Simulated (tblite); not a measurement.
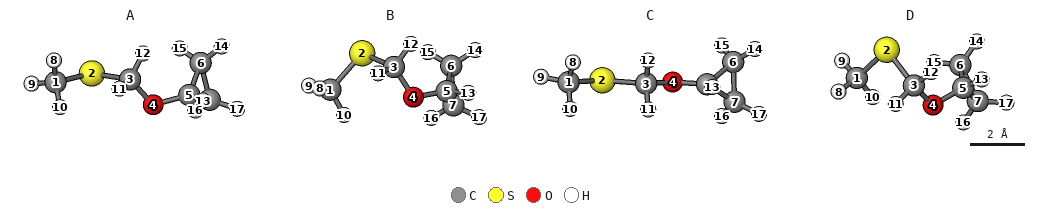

4 geometries from one relaxation of C$_{5}$H$_{10}$OS, in shuffled order. The picture is a ball-and-stick view, seen from a free direction.

Level of theory: GFN2-xTB geometry optimisation, gas phase (tblite 0.8.0). 

Put them in the order of the run, from the start to the converged end.

C, A, B, D. They are steps 0, 108, 158, 235, at +86.7 kJ/mol, +26.3 kJ/mol, +5.96 kJ/mol relative to the last. The atom that moves furthest after the best rigid fit is H10 (2.61 Å). By element the largest moves are H 2.61 Å, S 1.91 Å, O 1.53 Å, C 1.47 Å. Among the contacts that change: C1–H9 1.125 → 1.084 Å, C6–H15 1.117 → 1.078 Å, O4–C5 1.367 → 1.399 Å, C6–H14 1.110 → 1.079 Å. Among the angles between lasting bonds that change: C1–S2–C3 110.0° → 97.7°, O4–C5–H13 119.3° → 112.8°, O4–C5–C6 114.0° → 120.2°. Groups turn about S2–C3 by about 115°, C3–O4 by about 105°, O4–C5 by about 55°. After 235 geometry steps the energy has fallen by 86.7 kJ/mol.
